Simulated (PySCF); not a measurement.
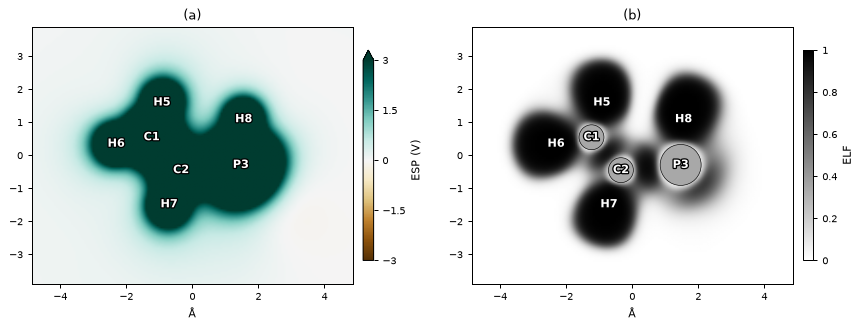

Figure. C$_{3}$H$_{7}$P (SMILES C=CPC). (a) electrostatic potential; (b) electron localisation function on the plane of atoms H5, C1 and H6. Grey discs cover the atomic cores in the ELF map.

Geometry: PBE0-D3(BJ)/def2-SVP.

These are results of CAM-B3LYP/def2-SVPD, SCF density, gas phase in PySCF, not measurements.

```csv
atom,x (Å),y (Å),z (Å)
C,1.9840,-0.1771,-0.6430
C,1.0041,-0.3369,0.2513
P,-0.2680,0.8851,0.7033
C,-1.8040,-0.0169,0.1778
H,2.0541,0.7202,-1.2668
H,2.7601,-0.9366,-0.7815
H,0.9861,-1.2531,0.8576
H,-0.1219,1.7224,-0.4454
H,-1.7366,-0.4292,-0.8390
H,-2.6592,0.6727,0.2370
H,-1.9922,-0.8381,0.8857
```

> Read the bonding off the picture.

- The section cuts through C, P and H sites.
- C–C (1.34 Å): the ELF peaks at about 0.95 between the atoms; a short, multiple covalent bond.
- C–P (1.82 Å): the ELF peaks at about 0.95 between the atoms; a shared electron pair.
- C–H (1.09 Å): the ELF climbs to about 1 towards the hydrogen, as it does in any bond to H: a covalent bond by its length.
- P–H (1.43 Å): the ELF climbs to about 1 towards the hydrogen.
- The potential has no marked negative region in this plane.

Timing: the TDDFT CAM-B3LYP/def2-SVPD run behind this (11 atoms in its input) needed 15 s of wall time on one thread of Arm Neoverse V1, with a peak memory of 0.66 GiB. The host was shared with other jobs.
